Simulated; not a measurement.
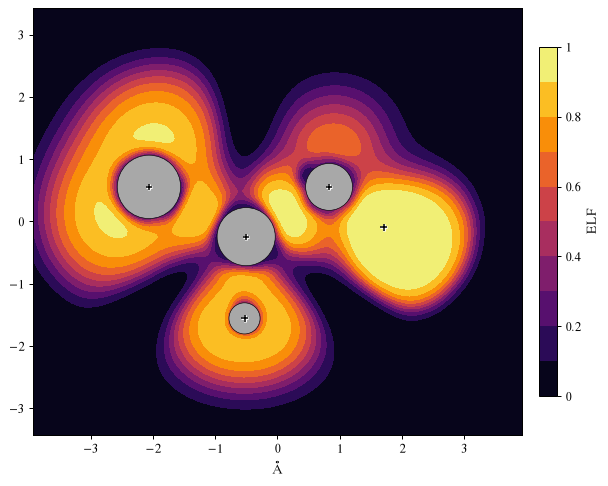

The ELF on a plane through atoms (crosses mark nuclei in the plane; grey discs cover the cores).

Level of theory: RKS PBE0-D4/def2-TZVPP.

Candidates:
A. CH4Si···H2S
B. BFH2···H2
C. CH3BClF

Which system is this?

Answer. Candidate C: CH3BClF on the plane of atoms B1, C3 and H6, which holds B, Cl, C, F and H. B–F (1.32 Å): the ELF peaks at about 0.85 between the atoms; a shared but strongly polarised pair. C–B (1.55 Å): the ELF peaks at about 1 between the atoms, as expected for a covalent bond.

Timing: 3 timed runs behind this (PBE0-D4/def2-TZVPP; inputs of 6 to 9 atoms) took 0.6 to 2.4 s of wall time each, on 2 threads of Arm Neoverse V1 or Arm Neoverse V2. The hosts were shared, and the program was a development build.
